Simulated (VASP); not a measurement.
# Nb under uniaxial stress along [001]

How do stress and energy of Nb follow uniaxial stress along [001]?

Program: VASP 6.6.1. Level of theory: PBEsol; plane waves and PAW (Nb_sv), in the first sound run; inputs show where later runs differ. Results are calculated unless marked as measured.

## Step 1: The starting structure

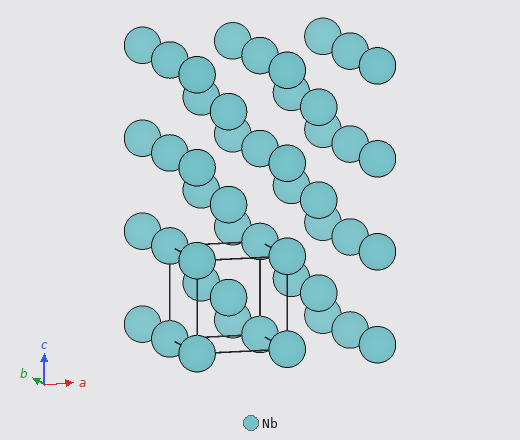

The starting structure, seen slightly off an axis (niobium teal). 2×2×3 cells are drawn. This picture shows the conventional cell, with its axes. Some periodic images of atoms are drawn too.

As a file:

```xyz
1
Lattice="-1.6500 1.6500 1.6500 1.6500 -1.6500 1.6500 1.6500 1.6500 -1.6500" Properties=species:S:1:pos:R:3 pbc="T T T"
Nb    0.0000    0.0000    0.0000
```

## Step 2: Relax the crystal, PBEsol

The series starts from the cell that this level prefers, so that zero strain is near zero stress.

This step took 2 runs in a row; the last is shown.

Level: PBEsol; plane waves and PAW (Nb_sv).

INCAR

```
SYSTEM = Nb
PREC = Accurate
ENCUT = 450
EDIFF = 1E-07
NELM = 120
ISMEAR = 1
SIGMA = 0.15
LREAL = .FALSE.
ALGO = Normal
GGA = PS
NBANDS = 12
LASPH = .TRUE.
LORBIT = 11
LWAVE = .FALSE.
LCHARG = .FALSE.
KPAR = 8
IBRION = 2
NSW = 40
ISIF = 3
EDIFFG = -0.005
POTIM = 0.4
```

POSCAR

```
Nb
1.0
   -1.6345591088      1.6345591088      1.6345591088
    1.6345591088     -1.6345591088      1.6345591088
    1.6345591088      1.6345591088     -1.6345591088
Nb
1
Direct
    0.0000000000      0.0000000000      0.0000000000
```

KPOINTS

```
Automatic mesh
0
Gamma
25 25 25
0 0 0
```

PAW data sets: Nb_sv (PBE family, release 64).

Started as:

```console
$ mpirun -np 8 vasp_std
```

Output:

```text
[banner, memory and clock lines left out]
running    8 mpi-ranks, on    1 nodes
[...]
|                                                                             |
|           W    W    AA    RRRRR   N    N  II  N    N   GGGG   !!!           |
|           W    W   A  A   R    R  NN   N  II  NN   N  G    G  !!!           |
|           W    W  A    A  R    R  N N  N  II  N N  N  G       !!!           |
|           W WW W  AAAAAA  RRRRR   N  N N  II  N  N N  G  GGG   !            |
|           WW  WW  A    A  R   R   N   NN  II  N   NN  G    G                |
|           W    W  A    A  R    R  N    N  II  N    N   GGGG   !!!           |
|                                                                             |
|     For optimal performance we recommend to set                             |
|       NCORE = 2 up to number-of-cores-per-socket                            |
|     NCORE specifies how many cores store one orbital (NPAR=cpu/NCORE).      |
|     This setting can greatly improve the performance of VASP for DFT.       |
[...]
DAV:   6    -0.109500289560E+02   -0.31637E-06   -0.26719E-07 12044   0.626E-03    0.569E-04
DAV:   7    -0.109500289750E+02   -0.19048E-07   -0.27704E-08  6880   0.166E-03
   2 F= -.10950029E+02 E0= -.10950036E+02  d E =0.108156E-05
 trial-energy change:    0.000001  1 .order    0.000002   -0.000010    0.000013
 step:   0.4654(harm=  0.4313)  dis= 0.00000  next Energy=   -10.950032 (dE=-0.242E-05)
[...]
N       E                     dE             d eps       ncg     rms          rms(c)
DAV:   1    -0.109500796461E+02   -0.50690E-04   -0.13106E-03 14540   0.506E-01    0.566E-02
DAV:   2    -0.109500373872E+02    0.42259E-04   -0.10090E-04 15476   0.130E-01    0.165E-02
DAV:   3    -0.109500320600E+02    0.53272E-05   -0.36644E-05 19804   0.602E-02    0.102E-02
DAV:   4    -0.109500322982E+02   -0.23823E-06   -0.82062E-07 14320   0.938E-03    0.512E-03
DAV:   5    -0.109500326856E+02   -0.38739E-06   -0.25081E-06 18160   0.106E-02    0.227E-03
DAV:   6    -0.109500324702E+02    0.21546E-06   -0.70846E-08  8476   0.338E-03    0.333E-04
DAV:   7    -0.109500324506E+02    0.19594E-07   -0.15123E-08  5932   0.159E-03
   3 F= -.10950032E+02 E0= -.10950041E+02  d E =-.239399E-05
[...]
reached required accuracy - stopping structural energy minimisation
```

It took 12 s on 8 MPI ranks of Intel Xeon 6975P-C (Granite Rapids), shared host; peak memory 1.4 GiB; 91 s of CPU time.

Lines that name or quote the potential files are left out of all logs, and their timing lines are given in words.

Parts of OUTCAR (step 2):

```text
  Total        0.0002542      0.0002542      0.0002542      0.0000000     -0.0000000     -0.0000000
  in kB        0.0233255      0.0233255      0.0233255      0.0000000     -0.0000000     -0.0000000
  external PRESSURE =       0.0233255 kB  Pullay stress =       0.0000000 kB

 POSITION                                       TOTAL-FORCE (eV/Angst)
 -----------------------------------------------------------------------------------
     -0.00000      0.00000      0.00000        -0.000000     -0.000000     -0.000000
 -----------------------------------------------------------------------------------
    total drift:                                0.000000      0.000000      0.000000

  FREE ENERGIE OF THE ION-ELECTRON SYSTEM (eV)
  ---------------------------------------------------
  free  energy   TOTEN  =       -10.9500324506 eV

  energy  without entropy=      -10.9500593716  energy(sigma->0) =      -10.95004142

 reached required accuracy - stopping structural energy minimisation

[... 3 further parts left out ...]
[key lines of the parts left out:]
E-fermi :  11.4735
```

Numbers from this step:

* energy(sigma→0) of the program: -10.9500 eV
* stress, compression positive: xx, yy, zz 0.00, 0.00, 0.00 GPa
* volume: 17.460 Å³
* ionic steps: 3

## Step 3: Strain across the axis, PBEsol

One member in full: the axis is strained by -2 %, and the two directions across it are strained alike until their mean stress is under 0.012 GPa or five steps are spent.

This step took 3 runs, each at a new trial strain with the atoms of the one before; the last is shown.

Level: PBEsol; plane waves and PAW (Nb_sv).

Changes to INCAR since step 2:

```diff
@@ -15,7 +15,7 @@
 LCHARG = .FALSE.
-KPAR = 8
-IBRION = 2
-NSW = 40
-ISIF = 3
-EDIFFG = -0.005
-POTIM = 0.4
+KPAR = 2
+IBRION = 1
+NSW = 25
+ISIF = 2
+EDIFFG = -0.004
+POTIM = 0.3
```

POSCAR

```
Nb
1.0
   -1.6461467480      1.6461467480      1.6015982250
    1.6461467480     -1.6461467480      1.6015982250
    1.6461467480      1.6461467480     -1.6015982250
Nb
1
Direct
    0.0000000000      0.0000000000      0.0000000000
```

KPOINTS is that of step 2.

Started as:

```console
$ mpirun -np 2 vasp_std
```

Output:

```text
[banner, memory and clock lines left out]
running    2 mpi-ranks, on    1 nodes
[...]
[... a notice as in an earlier step ...]

 LDA part: xc-table for (Slater+PW92), standard interpolation
 POSCAR, INCAR and KPOINTS ok, starting setup
[...]
entering main loop
       N       E                     dE             d eps       ncg     rms          rms(c)
DAV:   1     0.104856336766E+03    0.10486E+03   -0.67414E+03 28600   0.972E+02
DAV:   2    -0.742798664470E+01   -0.11228E+03   -0.10818E+03 31360   0.362E+02
DAV:   3    -0.112013444883E+02   -0.37734E+01   -0.36249E+01 40700   0.582E+01
DAV:   4    -0.114010239652E+02   -0.19968E+00   -0.19853E+00 38916   0.123E+01
[...]
DAV:  11    -0.109462157342E+02    0.50991E-05   -0.44899E-06 37112   0.346E-02    0.286E-03
DAV:  12    -0.109462155771E+02    0.15714E-06   -0.18889E-07 34112   0.545E-03    0.885E-04
DAV:  13    -0.109462155052E+02    0.71897E-07   -0.13440E-08 19688   0.184E-03
   1 F= -.10946216E+02 E0= -.10946222E+02  d E =-.109462E+02
 BRION: g(F)=  0.310E-62 g(S)=  0.000E+00
 reached required accuracy - stopping structural energy minimisation
```

Elapsed: 38 s, on 2 MPI ranks; peak memory 0.56 GiB.

From OUTCAR (step 3):

```text
  Total       -0.0000404     -0.0000404      0.3399144     -0.0000000      0.0000000      0.0000000
  in kB       -0.0037313     -0.0037313     31.3710783     -0.0000000      0.0000000      0.0000000
  external PRESSURE =      10.4545385 kB  Pullay stress =       0.0000000 kB

 POSITION                                       TOTAL-FORCE (eV/Angst)
 -----------------------------------------------------------------------------------
      0.00000      0.00000      0.00000        -0.000000      0.000000     -0.000000
 -----------------------------------------------------------------------------------
    total drift:                                0.000000      0.000000      0.000000

  FREE ENERGIE OF THE ION-ELECTRON SYSTEM (eV)
  ---------------------------------------------------
  free  energy   TOTEN  =       -10.9462155052 eV

  energy  without entropy=      -10.9462355837  energy(sigma->0) =      -10.94622220

[... 1 part as in an earlier step ...]

[... 3 further parts left out ...]
[key lines of the parts left out:]
E-fermi :  11.5601
```

This run gave:

* energy(sigma→0) of the program: -10.9462 eV
* stress, compression positive: xx, yy, zz 0.00, 0.00, 3.14 GPa
* ionic steps: 1

## Step 4: The whole series

The other members went through these steps as far as the tables show, with the same cutoff and, step by step, the same mesh; 21 runs are not shown. The session took 0.50 core hours (wall time by ranks) on a shared machine.

| strain along the axis (%) | strain across the axis (%) | stress along the axis, tension positive (GPa) | energy above the unstrained row (meV/atom) |
| --- | --- | --- | --- |
| -2.000 | 0.726 | -3.137 | 3.802 |
| -1.500 | 0.539 | ? | ? |
| -1.000 | 0.358 | -1.610 | 1.007 |
| -0.500 | 0.181 | -0.800 | 0.277 |
| 0 | 0.000 | -0.006 | 0.000 |
| 0.500 | -0.175 | 0.804 | 0.142 |
| 1.000 | -0.342 | 1.632 | 0.711 |
| 1.500 | -0.514 | 2.440 | 1.710 |
| 2.000 | -0.682 | 3.245 | 3.154 |

## Step 5: Stress from the known rows

A least-squares parabola through the 8 rows shown, with e the strain in %: stress = 0.01465 e² + 1.602 e − 0.002864 (GPa), r.m.s. residual 0.012 GPa.

At e = -1.5 this predicts -2.373 GPa.

## Step 6: Prediction against calculation

The calculation gives -2.399 GPa, so the prediction is 0.026 GPa too high, more than twice the residual of the fit.

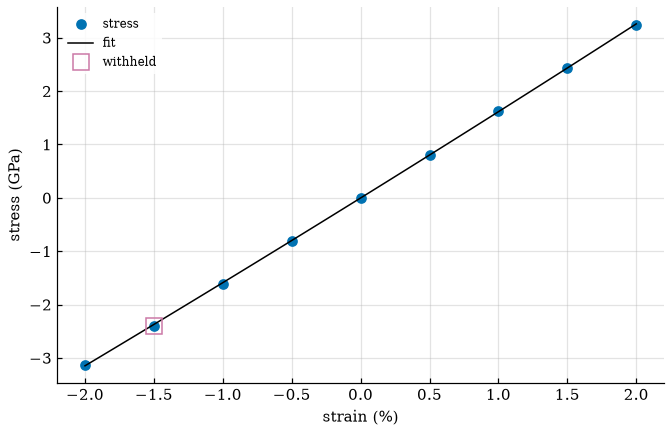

The rows, the fit and the withheld row.

Slopes at zero strain, from cubics through all rows: strain ratio -0.351, stress over strain 163 GPa.

## Step 7: Summary of results

```
error of the predicted stress  : 0.026 GPa
Poisson ratio                  : 0.351
Young's modulus along the axis : 163 GPa
```

**Reading.** As a check, the curvature of the energy gives 158 GPa for the same modulus (energy per volume = E/2 × strain²), 3 % from the slope of the stress. The energy also has a linear term worth 0.13 GPa that the stress column lacks, a mark of the finite basis or of the smearing. These are static values: temperature and zero-point motion are left out. In a metal the slopes also depend on mesh and smearing, which were held through the series.

[Lines on the potential files, build, host, timing and source positions are cut from VASP's logs without a mark.]

[Logs are printed without paths, hosts, clocks, repeated set-up lines and the standing remarks that a program may print on its own settings, such as how far it seeks lower states.]

[Hosts, paths, dates, database ids (printed as entryN), source tags and the programs' standing remarks are cut or masked in the printed files.]

[In band tables of VASP the shares of atoms and orbitals are scaled to a sum of 1 inside the atoms' spheres.]
